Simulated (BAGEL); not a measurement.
**C3H4 (allene): HF/3-21G (density fitting with cc-pvqz-jkfit)**

What is the vertical singlet–triplet gap of C3H4 (allene) at HF/3-21G (density fitting with cc-pvqz-jkfit)? 

The calculation is run with BAGEL 1.2.2.

1 further run of the same task is left out (it didn't finish).

## 1. The structure to begin with

C3H4 has 7 atoms, charge 0, and is taken as a singlet. SMILES: `C=C=C`. The coordinates come from a PBE0-D4/def2-TZVP relaxation.

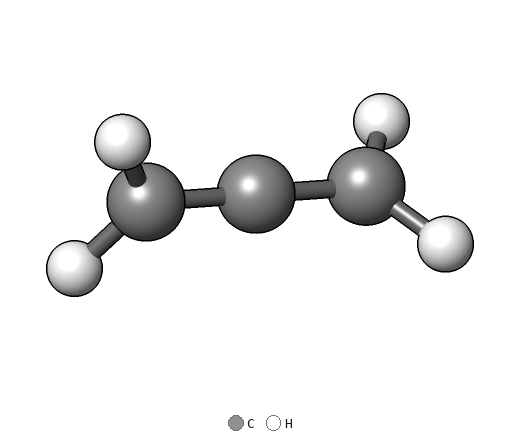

Viewed from a chosen angle; carbon grey, hydrogen white.

## 2. A single-point energy at HF/3-21G (density fitting with cc-pvqz-jkfit)

Input file hf.json:

```json
{ "bagel": [

{
  "title": "molecule",
  "basis": "3-21g",
  "df_basis": "cc-pvqz-jkfit",
  "angstrom": "true",
  "geometry": [
    { "atom": "C", "xyz": [   -1.043070,    0.330920,   -0.700490 ] },
    { "atom": "C", "xyz": [    0.000000,    0.000000,    0.000000 ] },
    { "atom": "C", "xyz": [    1.043060,   -0.330920,    0.700500 ] },
    { "atom": "H", "xyz": [   -1.944480,   -0.272700,   -0.684250 ] },
    { "atom": "H", "xyz": [   -1.042610,    1.220370,   -1.321810 ] },
    { "atom": "H", "xyz": [    1.814830,   -0.972860,    0.288850 ] },
    { "atom": "H", "xyz": [    1.172270,    0.025170,    1.717200 ] }
  ]
},
{
  "title": "hf"
},
{
  "title": "print",
  "file": "orbitals.molden",
  "orbitals": "true"
}

]}
```

Run with:

```console
$ BAGEL_NUM_THREADS=1 BAGEL hf.json > hf.out
```

What it wrote:

```text
* using 1 threads per process

  ===============================================================
  ===============================================================

  *** Geometry ***

  { "atom" : "C", "xyz" : [     -1.971117,      0.625348,     -1.323734 ] },
  { "atom" : "C", "xyz" : [      0.000000,      0.000000,      0.000000 ] },
  { "atom" : "C", "xyz" : [      1.971098,     -0.625348,      1.323753 ] },
  { "atom" : "H", "xyz" : [     -3.674535,     -0.515328,     -1.293045 ] },
  { "atom" : "H", "xyz" : [     -1.970247,      2.306165,     -2.497859 ] },
  { "atom" : "H", "xyz" : [      3.429532,     -1.838439,      0.545847 ] },
  { "atom" : "H", "xyz" : [      2.215269,      0.047564,      3.245038 ] },

  Number of auxiliary basis functions:      522

  Since a DF basis is specified, we compute 2- and 3-index integrals:
    o Being stored without compression. Storage requirement is 0.005 GB

  Number of basis functions:       35
  Number of electrons      :       22

    * METHOD: MOLECULE                             0.17

  *** RHF ***

  === Nuclear Repulsion ===
    59.4311344457

      * DIIS with orbital gradients will be used.

  === RHF iteration (3-21g) ===
      0       -115.16555098          0.02139315           0.01
      1       -115.21524951          0.00504229           0.01
      2       -115.21897064          0.00155522           0.01
      3       -115.21934912          0.00024447           0.01
      4       -115.21936839          0.00006076           0.01
      5       -115.21936974          0.00001280           0.01
      6       -115.21936976          0.00000597           0.01
      7       -115.21936976          0.00000077           0.01
      8       -115.21936976          0.00000007           0.01
      9       -115.21936976          0.00000001           0.01
     10       -115.21936976          0.00000000           0.01
    * SCF iteration converged.

    * Permanent dipole moment:
           (   -0.000005,     0.000005,     0.000007) a.u.

    * METHOD: HF                                   0.18

    * METHOD: PRINT                                0.00

  ===============================================================
```

Wall time 0.5 s (1 thread of Arm Neoverse V2, shared host).

## 3. The triplet

Input file hf.json:

```json
{ "bagel": [

{
  "title": "molecule",
  "basis": "3-21g",
  "df_basis": "cc-pvqz-jkfit",
  "angstrom": "true",
  "geometry": [
    { "atom": "C", "xyz": [      -1.043070,       0.330920,      -0.700490 ] },
    { "atom": "C", "xyz": [       0.000000,       0.000000,       0.000000 ] },
    { "atom": "C", "xyz": [       1.043060,      -0.330920,       0.700500 ] },
    { "atom": "H", "xyz": [      -1.944480,      -0.272700,      -0.684250 ] },
    { "atom": "H", "xyz": [      -1.042610,       1.220370,      -1.321810 ] },
    { "atom": "H", "xyz": [       1.814830,      -0.972860,       0.288850 ] },
    { "atom": "H", "xyz": [       1.172270,       0.025170,       1.717200 ] }
  ]
},

{
  "title": "uhf",
  "nopen": 2
},

{
  "title": "print",
  "file": "orbitals.molden",
  "orbitals": "true"
}

]}
```

Run with:

```console
$ BAGEL_NUM_THREADS=1 BAGEL hf.json > hf.out
```

What it wrote:

```text
* using 1 threads per process

  ===============================================================
  ===============================================================

  *** Geometry ***

  { "atom" : "C", "xyz" : [     -1.971117,      0.625348,     -1.323734 ] },
  { "atom" : "C", "xyz" : [      0.000000,      0.000000,      0.000000 ] },
  { "atom" : "C", "xyz" : [      1.971098,     -0.625348,      1.323753 ] },
  { "atom" : "H", "xyz" : [     -3.674535,     -0.515328,     -1.293045 ] },
  { "atom" : "H", "xyz" : [     -1.970247,      2.306165,     -2.497859 ] },
  { "atom" : "H", "xyz" : [      3.429532,     -1.838439,      0.545847 ] },
  { "atom" : "H", "xyz" : [      2.215269,      0.047564,      3.245038 ] },

  Number of auxiliary basis functions:      522

  Since a DF basis is specified, we compute 2- and 3-index integrals:
    o Being stored without compression. Storage requirement is 0.005 GB

  Number of basis functions:       35
  Number of electrons      :       22

    * METHOD: MOLECULE                             0.17

  *** Open-shell HF ***

  === Nuclear Repulsion ===
    59.4311344457

      * DIIS with orbital gradients will be used.

  === UHF iteration (3-21g) ===
      0       -114.97270125          0.04063390           0.03
      1       -115.03683076          0.01066641           0.03
      2       -115.04807235          0.00545019           0.03
      3       -115.05217448          0.00336987           0.03
      4       -115.05529736          0.00264451           0.03
      5       -115.05757439          0.00232768           0.03
      6       -115.06085371          0.00197294           0.03
      7       -115.06503301          0.00144011           0.03
      8       -115.06902371          0.00064106           0.03
      9       -115.07026954          0.00046363           0.03
     10       -115.07114328          0.00053317           0.03
     11       -115.07198801          0.00030924           0.03
     12       -115.07322786          0.00011412           0.03
     13       -115.07373339          0.00007381           0.03
     14       -115.07414012          0.00006386           0.03
     15       -115.07440714          0.00005699           0.03
     16       -115.07494047          0.00005245           0.03
     17       -115.07510845          0.00004377           0.03
     18       -115.07515392          0.00001788           0.03
     19       -115.07516121          0.00001531           0.03
     20       -115.07516297          0.00000990           0.03
     21       -115.07516319          0.00000552           0.03
     22       -115.07516532          0.00000235           0.03
     23       -115.07516538          0.00000084           0.03
     24       -115.07516538          0.00000020           0.03
     25       -115.07516538          0.00000012           0.03
     26       -115.07516538          0.00000004           0.03
     27       -115.07516538          0.00000001           0.03
     28       -115.07516538          0.00000001           0.03
    * SCF iteration converged.

    * S^2 (UHF) is 2.1936

    * Permanent dipole moment:
           (    0.211609,    -0.067131,     0.142119) a.u.

    * METHOD: UHF                                  0.89

    * METHOD: PRINT                                0.00

  ===============================================================
```

Run time: 1.2 s. Hardware: 1 thread of Arm Neoverse V2, shared host.

## 4. Outcome

Level: HF/3-21G (density fitting with cc-pvqz-jkfit).

```
                                        quantity          value
                           singlet: total energy  -115.21937 Eh
                          singlet: dipole moment         0.00 D
                            singlet: HOMO energy      -10.21 eV
                            singlet: LUMO energy        4.93 eV
                          singlet: HOMO–LUMO gap       15.14 eV
                           triplet: total energy  -115.07517 Eh
                          triplet: dipole moment         0.67 D
                                   triplet: ⟨S²⟩          2.194
vertical energy of the triplet above the singlet       3.924 eV
```

In words: At this shape the triplet lies 3.92 eV (90 kcal/mol) above the singlet. ⟨S²⟩ (triplet) is 2.19 where a pure triplet has 2.00: the reference is spin-contaminated.
